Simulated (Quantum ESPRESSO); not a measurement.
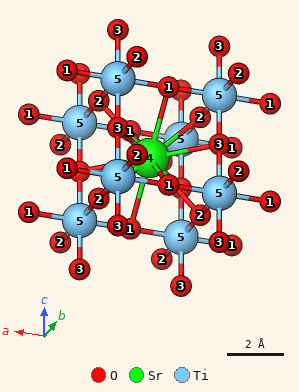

This is the input geometry for a relaxation of crystalline SrTiO$_{3}$ (a generated structure, set up in Pm-3m). The picture is a ball-and-stick view of the cell of the calculation, seen from a free direction.

The run lets cell and atoms move.

All numbers below come from Kohn-Sham DFT of a periodic cell, PBEsol, PseudoDojo 0.4.1 SR PBEsol standard (Quantum ESPRESSO).

Input
```
&CONTROL
  calculation = 'vc-relax'
  prefix = 'pwscf'
  outdir = './tmp'
  pseudo_dir = './pseudo'
  tprnfor = .true.
  tstress = .true.
  disk_io = 'low'
  nstep = 40
  forc_conv_thr = 0.0004
  etot_conv_thr = 1d-05
/
&SYSTEM
  ibrav = 0
  nat = 5
  ntyp = 3
  ecutwfc = 84
  nbnd = 28
  occupations = 'fixed'
/
&ELECTRONS
  conv_thr = 1d-09
  electron_maxstep = 120
  mixing_beta = 0.5
/
&IONS
  ion_dynamics = 'bfgs'
/
&CELL
  cell_dynamics = 'bfgs'
  press = 30
  press_conv_thr = 0.3
/
ATOMIC_SPECIES
O     15.9990 O.upf
Sr    87.6200 Sr.upf
Ti    47.8670 Ti.upf
CELL_PARAMETERS angstrom
   3.9050000000    0.0000000000    0.0000000000
   0.0000000000    3.9050000000    0.0000000000
   0.0000000000    0.0000000000    3.9050000000
ATOMIC_POSITIONS crystal
O      0.5000000000    0.0000000000    0.0000000000
O      0.0000000000    0.5000000000    0.0000000000
O      0.0000000000    0.0000000000    0.5000000000
Sr     0.5000000000    0.5000000000    0.5000000000
Ti     0.0000000000    0.0000000000    0.0000000000
K_POINTS automatic
9 9 9 0 0 0
```

Launched with:
```bash
OMP_NUM_THREADS=1 pw.x -in pw.in > pw.out
```

Predict the outcome.

The atoms keep their places relative to the cell (all moves are under 0.005 Å). Cell: a = b = c 3.905 → 3.868 Å (−0.9 %). Volume −2.8 %. Among the contacts that change: Sr4–Ti5 3.382 → 3.350 Å, O1–Sr4 2.761 → 2.735 Å, O1–Ti5 1.952 → 1.934 Å. The space group stays Pm-3m (No. 221). After 2 geometry steps the energy has risen by 2.6 meV per cell of the calculation. With the target pressure of 3 GPa, the enthalpy E + pV changes by −28.8 meV per cell of the calculation. All forces vanish by symmetry, so only the cell relaxes. Pressure: −2.38 GPa at the start and 3.01 GPa at the end. Cost: 4 min on 1 thread of Intel(R) Xeon(R) Platinum 8375C CPU @ 2.90GHz (Ice Lake), on a shared host, peak memory 0.15 GiB.

After the run, drawn alike:

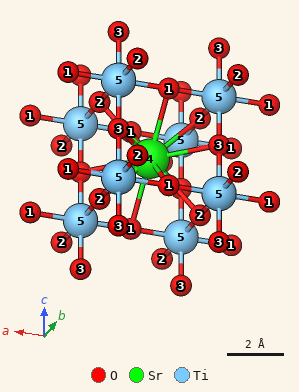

Quantum ESPRESSO was version 7.5.
